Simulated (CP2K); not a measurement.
# NEXAFS of 3-ethynylpyridine from linear-response TDDFT, part 2 of 2

Where do the core excitations of 3-ethynylpyridine lie (N K edge), and which settings decide that?

CP2K 2026.2; core excitations of 3-ethynylpyridine by linear-response TDDFT with core-valence separation.

So far. Step 4 (GW2X correction, N K edge): Against PBEh(45%) in aug-cc-pVDZ, the leading line moves by +4.81 eV, to 399.64 eV. Step 5 (Another functional, N K edge): Against PBEh(45%) in aug-cc-pVDZ, the leading line moves by -6.63 eV, to 388.20 eV; the strength of N7's goes from 0.0518 to 0.0385. The next line of N7 over the strength cut lies 3.72 eV higher, against 5.66.

### Step 6. GW2X on another functional, N K edge

Level of this step: core excitations by linear-response TDDFT with core-valence separation, all-electron GAPW, PBE0, GW2X correction of the core level (CP2K).

Changed: functional from PBEh(45%) to PBE0 and GW2X switched on. The orbitals of the earlier run with this functional and basis are copied in, so most of the SCF is skipped.

File run.inp:

```
&GLOBAL
  PROJECT mol
  RUN_TYPE ENERGY
  PRINT_LEVEL LOW
  PREFERRED_DIAG_LIBRARY SCALAPACK
&END GLOBAL
&FORCE_EVAL
  &DFT
    BASIS_SET_FILE_NAME EMSL_BASIS_SETS
    POTENTIAL_FILE_NAME POTENTIAL
    AUTO_BASIS RI_XAS MEDIUM
    CHARGE 0
    &MGRID
      CUTOFF 300
      REL_CUTOFF 50
      NGRIDS 5
    &END MGRID
    &QS
      METHOD GAPW
    &END QS
    &POISSON
      PERIODIC NONE
      PSOLVER WAVELET
    &END POISSON
    &SCF
      SCF_GUESS RESTART
      EPS_SCF 1.0E-07
      MAX_SCF 60
    &END SCF
    &XC
      &XC_FUNCTIONAL
        &HYB_GGA_XC_PBEH
        &END HYB_GGA_XC_PBEH
      &END XC_FUNCTIONAL
      &HF
        FRACTION 0.25
        &MEMORY
          MAX_MEMORY 4800
        &END MEMORY
      &END HF
    &END XC
    &XAS_TDP
      &DONOR_STATES
        DEFINE_EXCITED BY_INDEX
        ATOM_LIST 7
        STATE_TYPES 1s
        N_SEARCH 8
        LOCALIZE
      &END DONOR_STATES
      TAMM_DANCOFF T
      N_EXCITED 30
      GRID N 150 200
      &KERNEL
        RI_REGION 3
        &XC_FUNCTIONAL
          &HYB_GGA_XC_PBEH
          &END HYB_GGA_XC_PBEH
        &END XC_FUNCTIONAL
        &EXACT_EXCHANGE
          FRACTION 0.25
        &END EXACT_EXCHANGE
      &END KERNEL
      &GW2X
      &END GW2X
    &END XAS_TDP
    &LOCALIZE
    &END LOCALIZE
  &END DFT
  &SUBSYS
    &CELL
      ABC 16 16 16
      PERIODIC NONE
    &END CELL
    &TOPOLOGY
      &CENTER_COORDINATES
      &END CENTER_COORDINATES
    &END TOPOLOGY
    &COORD
      C     3.152750    0.182279   -0.647486
      C     1.968158    0.158062   -0.379100
      C     0.579009    0.123405   -0.070311
      C    -0.232757   -0.958145   -0.462144
      C    -1.584639   -0.934757   -0.132574
      C    -2.088349    0.158658    0.579726
      N    -1.334240    1.205107    0.968432
      C    -0.035243    1.176215    0.645751
      H     4.196332    0.198932   -0.881140
      H     0.203455   -1.789143   -1.014754
      H    -2.242736   -1.754107   -0.421163
      H    -3.146282    0.202099    0.849959
      H     0.564543    2.031395    0.964804
    &END COORD
    &KIND C
      BASIS_SET aug-cc-pVDZ
      POTENTIAL ALL
    &END KIND
    &KIND N
      BASIS_SET aug-cc-pVDZ
      POTENTIAL ALL
    &END KIND
    &KIND H
      BASIS_SET aug-cc-pVDZ
      POTENTIAL ALL
    &END KIND
  &END SUBSYS
&END FORCE_EVAL
```

On the command line:

```
$ OMP_NUM_THREADS=2 cp2k.psmp -i run.inp -o run.out
```

Numbers of over 12 decimals in the logs are rounded to 6 here.

The program printed:

```text
 [... SCF ...]
 Total energy:                                              -324.079117
 [...]
  # Start of calculations for donor state of type 1s for atom   7 of kind N
    The following localized MO(s) have been associated with the donor state(s)
    based on the overlap with the components of a minimal STO basis:
                                             Spin   MO index     overlap(sum)
                                                1          1          0.98959
[...]
4                        0.000084
      Final GW2X shift for this donor MO (eV):  13.297221
    Calculations done:
    First singlet XAS excitation energy (eV):                401.499819
    Ionization potentials for XPS (GW2X):                    405.449092
  !===========================================================================!
  !     End of TDDFPT driven X-rays absorption spectroscopy calculations      !
  !===========================================================================!
 ENERGY| Total FORCE_EVAL ( QS ) energy [hartree]           -322.370592
```

It took 51 s on 2 threads of Arm Neoverse V1, shared host; peak memory 3.6 GiB; 90 s of CPU time.

The closing ENERGY line (-322.371 Ha) differs from the SCF total energy (-324.079 Ha); it is printed after the GW2X step and isn't used here.

Against PBEh(45%) in aug-cc-pVDZ, the leading line moves by +6.67 eV, to 401.50 eV. The next line of N7 over the strength cut lies 3.72 eV higher, against 5.66.

| atom | GW2X shift (eV) | core ionisation energy (eV) | leading line (eV) | term value (eV) |
| --- | --- | --- | --- | --- |
| N7 | 13.30 | 405.45 | 401.50 | 3.95 |

### Step 7. Another basis, N K edge

Changed: basis from aug-cc-pVDZ to 6-311G**.

File run.inp:

```
&GLOBAL
  PROJECT mol
  RUN_TYPE ENERGY
  PRINT_LEVEL LOW
  PREFERRED_DIAG_LIBRARY SCALAPACK
&END GLOBAL
&FORCE_EVAL
  &DFT
    BASIS_SET_FILE_NAME EMSL_BASIS_SETS
    POTENTIAL_FILE_NAME POTENTIAL
    AUTO_BASIS RI_XAS MEDIUM
    CHARGE 0
    &MGRID
      CUTOFF 300
      REL_CUTOFF 50
      NGRIDS 5
    &END MGRID
    &QS
      METHOD GAPW
    &END QS
    &POISSON
      PERIODIC NONE
      PSOLVER WAVELET
    &END POISSON
    &SCF
      SCF_GUESS ATOMIC
      EPS_SCF 1.0E-07
      MAX_SCF 60
    &END SCF
    &XC
      &XC_FUNCTIONAL
        &HYB_GGA_XC_PBEH
          _BETA 0.45
        &END HYB_GGA_XC_PBEH
      &END XC_FUNCTIONAL
      &HF
        FRACTION 0.45
        &MEMORY
          MAX_MEMORY 4800
        &END MEMORY
      &END HF
    &END XC
    &XAS_TDP
      &DONOR_STATES
        DEFINE_EXCITED BY_INDEX
        ATOM_LIST 7
        STATE_TYPES 1s
        N_SEARCH 8
        LOCALIZE
      &END DONOR_STATES
      TAMM_DANCOFF T
      N_EXCITED 30
      GRID N 150 200
      &KERNEL
        RI_REGION 3
        &XC_FUNCTIONAL
          &HYB_GGA_XC_PBEH
            _BETA 0.45
          &END HYB_GGA_XC_PBEH
        &END XC_FUNCTIONAL
        &EXACT_EXCHANGE
          FRACTION 0.45
        &END EXACT_EXCHANGE
      &END KERNEL
    &END XAS_TDP
    &LOCALIZE
    &END LOCALIZE
  &END DFT
  &SUBSYS
    &CELL
      ABC 16 16 16
      PERIODIC NONE
    &END CELL
    &TOPOLOGY
      &CENTER_COORDINATES
      &END CENTER_COORDINATES
    &END TOPOLOGY
    &COORD
      C     3.152750    0.182279   -0.647486
      C     1.968158    0.158062   -0.379100
      C     0.579009    0.123405   -0.070311
      C    -0.232757   -0.958145   -0.462144
      C    -1.584639   -0.934757   -0.132574
      C    -2.088349    0.158658    0.579726
      N    -1.334240    1.205107    0.968432
      C    -0.035243    1.176215    0.645751
      H     4.196332    0.198932   -0.881140
      H     0.203455   -1.789143   -1.014754
      H    -2.242736   -1.754107   -0.421163
      H    -3.146282    0.202099    0.849959
      H     0.564543    2.031395    0.964804
    &END COORD
    &KIND C
      BASIS_SET 6-311G**
      POTENTIAL ALL
    &END KIND
    &KIND N
      BASIS_SET 6-311G**
      POTENTIAL ALL
    &END KIND
    &KIND H
      BASIS_SET 6-311G**
      POTENTIAL ALL
    &END KIND
  &END SUBSYS
&END FORCE_EVAL
```

The program printed:

```text
 [... SCF ...]
 Total energy:                                              -324.130798
 [...]
  # Start of calculations for donor state of type 1s for atom   7 of kind N
    The following localized MO(s) have been associated with the donor state(s)
    based on the overlap with the components of a minimal STO basis:
                                             Spin   MO index     overlap(sum)
                                                1          1          0.99866
    The next best overlap for spin 1 is 0.00000 for MO with index    1
    Mulliken population analysis retricted to the associated MO(s) yields:
                                                  Spin  MO index     charge
                                                     1         1      0.999
    Calculations done:
    First singlet XAS excitation energy (eV):                394.352471
  !===========================================================================!
  !     End of TDDFPT driven X-rays absorption spectroscopy calculations      !
  !===========================================================================!
 ENERGY| Total FORCE_EVAL ( QS ) energy [hartree]           -324.130798
```

Wall time 99 s (2 threads); peak memory 2.5 GiB; 2.6 min of CPU time.

Against PBEh(45%) in aug-cc-pVDZ, the leading line moves by -0.48 eV, to 394.35 eV; the strength of N7's goes from 0.0518 to 0.0543. The next line of N7 over the strength cut lies 5.94 eV higher, against 5.66.

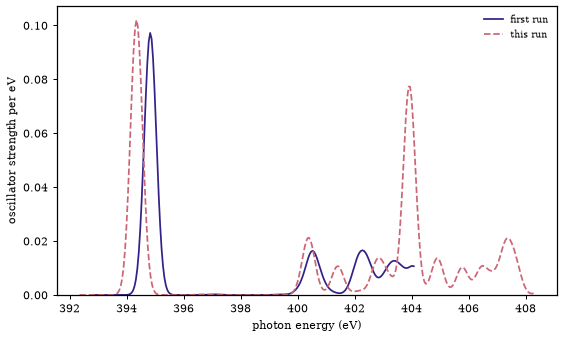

This run beside the first.

### Step 8. Full TDDFT, N K edge

Changed: the Tamm–Dancoff approximation dropped. The orbitals of the earlier run with this functional and basis are copied in, so most of the SCF is skipped.

File run.inp:

```
&GLOBAL
  PROJECT mol
  RUN_TYPE ENERGY
  PRINT_LEVEL LOW
  PREFERRED_DIAG_LIBRARY SCALAPACK
&END GLOBAL
&FORCE_EVAL
  &DFT
    BASIS_SET_FILE_NAME EMSL_BASIS_SETS
    POTENTIAL_FILE_NAME POTENTIAL
    AUTO_BASIS RI_XAS MEDIUM
    CHARGE 0
    &MGRID
      CUTOFF 300
      REL_CUTOFF 50
      NGRIDS 5
    &END MGRID
    &QS
      METHOD GAPW
    &END QS
    &POISSON
      PERIODIC NONE
      PSOLVER WAVELET
    &END POISSON
    &SCF
      SCF_GUESS RESTART
      EPS_SCF 1.0E-07
      MAX_SCF 60
    &END SCF
    &XC
      &XC_FUNCTIONAL
        &HYB_GGA_XC_PBEH
          _BETA 0.45
        &END HYB_GGA_XC_PBEH
      &END XC_FUNCTIONAL
      &HF
        FRACTION 0.45
        &MEMORY
          MAX_MEMORY 4800
        &END MEMORY
      &END HF
    &END XC
    &XAS_TDP
      &DONOR_STATES
        DEFINE_EXCITED BY_INDEX
        ATOM_LIST 7
        STATE_TYPES 1s
        N_SEARCH 8
        LOCALIZE
      &END DONOR_STATES
      TAMM_DANCOFF F
      N_EXCITED 30
      GRID N 150 200
      &KERNEL
        RI_REGION 3
        &XC_FUNCTIONAL
          &HYB_GGA_XC_PBEH
            _BETA 0.45
          &END HYB_GGA_XC_PBEH
        &END XC_FUNCTIONAL
        &EXACT_EXCHANGE
          FRACTION 0.45
        &END EXACT_EXCHANGE
      &END KERNEL
    &END XAS_TDP
    &LOCALIZE
    &END LOCALIZE
  &END DFT
  &SUBSYS
    &CELL
      ABC 16 16 16
      PERIODIC NONE
    &END CELL
    &TOPOLOGY
      &CENTER_COORDINATES
      &END CENTER_COORDINATES
    &END TOPOLOGY
    &COORD
      C     3.152750    0.182279   -0.647486
      C     1.968158    0.158062   -0.379100
      C     0.579009    0.123405   -0.070311
      C    -0.232757   -0.958145   -0.462144
      C    -1.584639   -0.934757   -0.132574
      C    -2.088349    0.158658    0.579726
      N    -1.334240    1.205107    0.968432
      C    -0.035243    1.176215    0.645751
      H     4.196332    0.198932   -0.881140
      H     0.203455   -1.789143   -1.014754
      H    -2.242736   -1.754107   -0.421163
      H    -3.146282    0.202099    0.849959
      H     0.564543    2.031395    0.964804
    &END COORD
    &KIND C
      BASIS_SET aug-cc-pVDZ
      POTENTIAL ALL
    &END KIND
    &KIND N
      BASIS_SET aug-cc-pVDZ
      POTENTIAL ALL
    &END KIND
    &KIND H
      BASIS_SET aug-cc-pVDZ
      POTENTIAL ALL
    &END KIND
  &END SUBSYS
&END FORCE_EVAL
```

The program printed:

```text
 [... SCF ...]
 Total energy:                                              -324.101170
 [...]
  # Start of calculations for donor state of type 1s for atom   7 of kind N
    The following localized MO(s) have been associated with the donor state(s)
    based on the overlap with the components of a minimal STO basis:
                                             Spin   MO index     overlap(sum)
                                                1          1          0.99152
    The next best overlap for spin 1 is 0.00000 for MO with index    1
    Mulliken population analysis retricted to the associated MO(s) yields:
                                                  Spin  MO index     charge
                                                     1         1      0.991
    Calculations done:
    First singlet XAS excitation energy (eV):                394.833717
  !===========================================================================!
  !     End of TDDFPT driven X-rays absorption spectroscopy calculations      !
  !===========================================================================!
 ENERGY| Total FORCE_EVAL ( QS ) energy [hartree]           -324.101170
```

It took 40 s on 2 threads; peak memory 3.5 GiB; 71 s of CPU time.

Against PBEh(45%) in aug-cc-pVDZ, the leading lines stay where they were.

### Step 9. A changed run, N K edge

In this try the input is made faulty on purpose, to show what that does.

File run.inp:

```
&GLOBAL
  PROJECT mol
  RUN_TYPE ENERGY
  PRINT_LEVEL LOW
  PREFERRED_DIAG_LIBRARY SCALAPACK
&END GLOBAL
&FORCE_EVAL
  &DFT
    BASIS_SET_FILE_NAME EMSL_BASIS_SETS
    POTENTIAL_FILE_NAME POTENTIAL
    AUTO_BASIS RI_XAS MEDIUM
    CHARGE 0
    &MGRID
      CUTOFF 60
      REL_CUTOFF 50
      NGRIDS 5
    &END MGRID
    &QS
      METHOD GAPW
    &END QS
    &POISSON
      PERIODIC NONE
      PSOLVER WAVELET
    &END POISSON
    &SCF
      SCF_GUESS ATOMIC
      EPS_SCF 1.0E-07
      MAX_SCF 60
    &END SCF
    &XC
      &XC_FUNCTIONAL
        &HYB_GGA_XC_PBEH
          _BETA 0.45
        &END HYB_GGA_XC_PBEH
      &END XC_FUNCTIONAL
      &HF
        FRACTION 0.45
        &MEMORY
          MAX_MEMORY 4800
        &END MEMORY
      &END HF
    &END XC
    &XAS_TDP
      &DONOR_STATES
        DEFINE_EXCITED BY_INDEX
        ATOM_LIST 7
        STATE_TYPES 1s
        N_SEARCH 8
        LOCALIZE
      &END DONOR_STATES
      TAMM_DANCOFF T
      N_EXCITED 30
      GRID N 150 200
      &KERNEL
        RI_REGION 3
        &XC_FUNCTIONAL
          &HYB_GGA_XC_PBEH
            _BETA 0.45
          &END HYB_GGA_XC_PBEH
        &END XC_FUNCTIONAL
        &EXACT_EXCHANGE
          FRACTION 0.45
        &END EXACT_EXCHANGE
      &END KERNEL
    &END XAS_TDP
    &LOCALIZE
    &END LOCALIZE
  &END DFT
  &SUBSYS
    &CELL
      ABC 16 16 16
      PERIODIC NONE
    &END CELL
    &TOPOLOGY
      &CENTER_COORDINATES
      &END CENTER_COORDINATES
    &END TOPOLOGY
    &COORD
      C     3.152750    0.182279   -0.647486
      C     1.968158    0.158062   -0.379100
      C     0.579009    0.123405   -0.070311
      C    -0.232757   -0.958145   -0.462144
      C    -1.584639   -0.934757   -0.132574
      C    -2.088349    0.158658    0.579726
      N    -1.334240    1.205107    0.968432
      C    -0.035243    1.176215    0.645751
      H     4.196332    0.198932   -0.881140
      H     0.203455   -1.789143   -1.014754
      H    -2.242736   -1.754107   -0.421163
      H    -3.146282    0.202099    0.849959
      H     0.564543    2.031395    0.964804
    &END COORD
    &KIND C
      BASIS_SET aug-cc-pVDZ
      POTENTIAL ALL
    &END KIND
    &KIND N
      BASIS_SET aug-cc-pVDZ
      POTENTIAL ALL
    &END KIND
    &KIND H
      BASIS_SET aug-cc-pVDZ
      POTENTIAL ALL
    &END KIND
  &END SUBSYS
&END FORCE_EVAL
```

The program printed:

```text
 [... SCF ...]
 Total energy:                                              -326.943166
 [...]
  # Start of calculations for donor state of type 1s for atom   7 of kind N
    The following localized MO(s) have been associated with the donor state(s)
    based on the overlap with the components of a minimal STO basis:
                                             Spin   MO index     overlap(sum)
                                                1          1          0.99307
    The next best overlap for spin 1 is 0.00000 for MO with index    1
    Mulliken population analysis retricted to the associated MO(s) yields:
                                                  Spin  MO index     charge
                                                     1         1      0.993
    Calculations done:
    First singlet XAS excitation energy (eV):                394.358238
  !===========================================================================!
  !     End of TDDFPT driven X-rays absorption spectroscopy calculations      !
  !===========================================================================!
 ENERGY| Total FORCE_EVAL ( QS ) energy [hartree]           -326.943166
```

The job ended after 81 s (2 threads; peak memory 2 GiB; 2.6 min of CPU time).

The input has a fault: the plane-wave cutoff is far too low. Against PBEh(45%) in aug-cc-pVDZ, the leading line moves by -0.47 eV, to 394.36 eV.

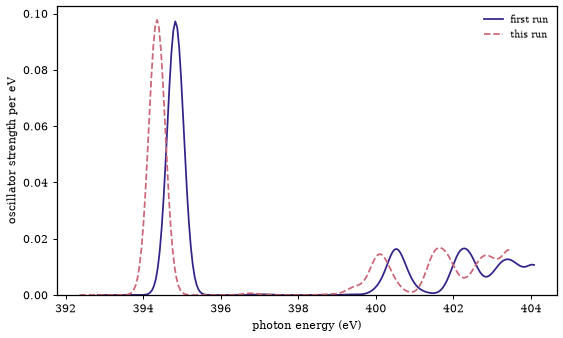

This run beside the first.

### Step 10. The N K edge level by level

| level | exact exchange (%) | N7 (eV) |
| --- | --- | --- |
| PBE0 | 25 | 388.20 |
| PBEh(45%) | 45 | 394.83 |
| PBE0 + GW2X | 25 | 401.50 |
| PBEh(45%) + GW2X | 45 | 399.64 |

Leading lines.

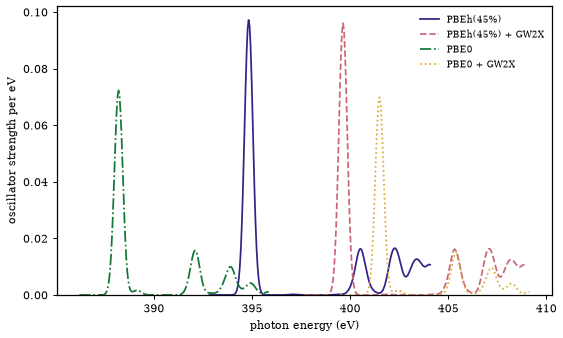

The spectrum at each level.

### Step 11. Outcome

* N 1s ionisation energy, PBEh(45%) + GW2X: N7 405.66 eV
* N K edge, leading lines, PBEh(45%) + GW2X: N7 399.64 eV

With GW2X the ionisation energy of N7 follows the functional less (405.45 and 405.66 eV) than the term value does (3.95 and 6.02 eV). At the N K edge the leading line of N7 moves from 388.2 eV (PBE0) to 394.8 eV (PBEh(45%)); with GW2X it lies at 401.5 eV (PBE0) and 399.6 eV (PBEh(45%)). Lines are vertical, at one geometry, with no vibrational structure. GW2X ionisation energies and lines can be off by 1 to 2 eV either way, and a good line position may hide errors that cancel. These values hold no scalar relativity, about 0.2 eV for N 1s. Rydberg lines, and the discretised continuum above threshold, depend on the basis and the box.

[Banner, clock and machine lines of the logs are left out without a mark of their own.]

[Logs are printed without paths, hosts, clocks, repeated set-up lines and the standing remarks that a program may print on its own settings, such as how far it seeks lower states.]

[Hosts, paths, dates, database ids (printed as entryN), source tags and the programs' standing remarks are cut or masked in the printed files.]
